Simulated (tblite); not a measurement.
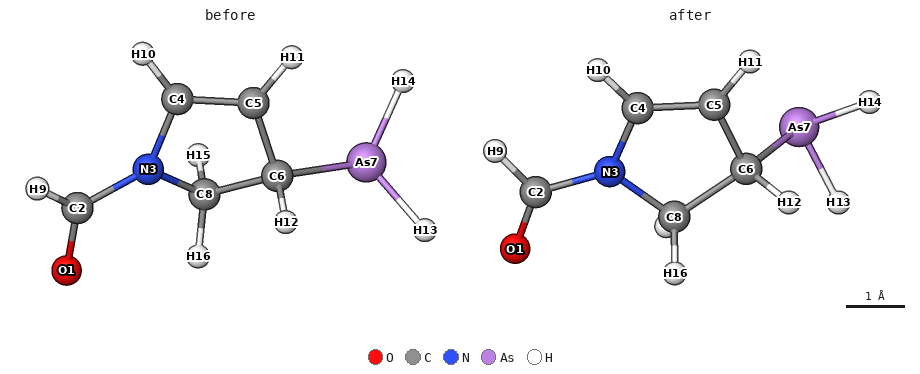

The structure of C₅H₈AsNO before (left) and after (right) a relaxation, at one scale.

A ball-and-stick model, seen at a tilt.

All numbers below come from tblite 0.8.0, GFN2-xTB geometry optimisation, gas phase. 

### What changed between the two?

H13 moves most after the best rigid fit: 1.30 Å. By element the largest moves are H 1.30 Å, As 0.87 Å, C 0.63 Å, O 0.62 Å, N 0.05 Å. Some distances before and after: C2–N3 1.432 → 1.344 Å, O1–C2 1.283 → 1.209 Å, C6–As7 1.960 → 2.024 Å, As7–H13 1.565 → 1.504 Å. Bond angles that change, for instance: H13–As7–H14 114.3° → 89.1°, C6–As7–H14 113.7° → 93.0°, C6–As7–H13 110.2° → 93.1°. Groups turn about C6–C8 by about 50°, N3–C8 by about 50°, C5–C6 by about 30°. The energy falls by 47.7 kcal/mol in 87 geometry steps.

Run time: a run of the GFN2-xTB geometry optimisation behind this (16 atoms in its input) took 0.97 s (wall time) on one thread of Intel Xeon, with a peak memory of 0.18 GiB. The host was shared with other jobs.
